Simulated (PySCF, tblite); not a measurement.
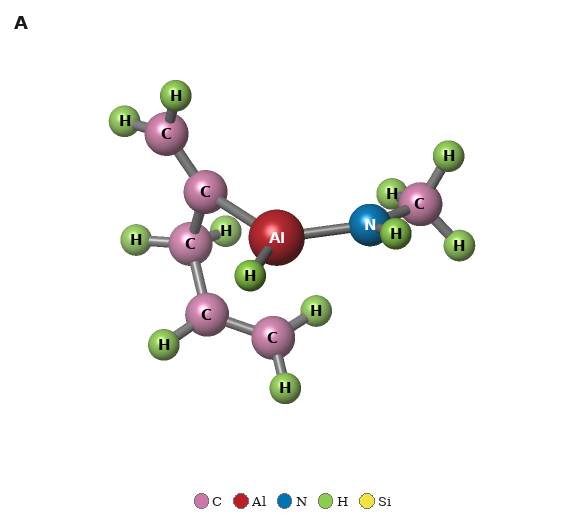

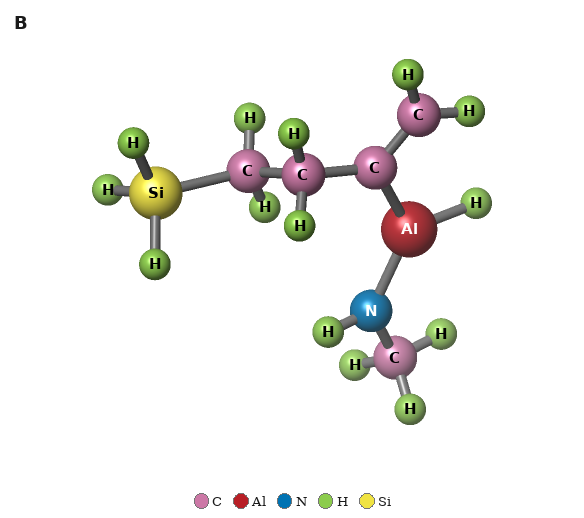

Two related species, optimised with GFN2-xTB; properties computed with PySCF 2.14.0. Both: charge 0, singlet.

What are A and B?

Answer. A is C6H12AlN, B is C5H14AlNSi.

Compare them. With PBE0/pcSseg-1: dipole moment (D), HOMO–LUMO gap (eV), HOMO energy (Kohn–Sham orbital) (eV), shielding of N (ppm), Hirshfeld charge of N (e), IAO charge of N (e). With GFN2-xTB: mean N–Al length (Å), mean N–C length (Å), mean N–H length (Å).

```csv
quantity,A,B
dipole moment (D),1.73,0.94
HOMO–LUMO gap (eV),5.14,6.07
HOMO energy (Kohn–Sham orbital) (eV),−6.24,−6.76
shielding of N (ppm),222.2,197.7
Hirshfeld charge of N (e),−0.31,−0.30
IAO charge of N (e),−0.69,−0.67
mean N–Al length (Å),1.791,1.790
mean N–C length (Å),1.458,1.460
mean N–H length (Å),1.017,1.017
```

Each is one conformer, and GFN2-xTB frequency runs at these geometries show minima.

The geometry is semi-empirical. Around Al, Si such bond lengths and angles can be off by a tenth of an ångström or more and by several degrees, and values that hang on the shape move with them.

Wall-clock times with 20 to 22 atoms in the input: PBE0/pcSseg-1 NMR shielding in PySCF (2 runs), 36 to 45 s each. They ran on one thread of Arm Neoverse V2. Each time covers all that its run computed. The hosts were shared with other jobs, which can slow a run.
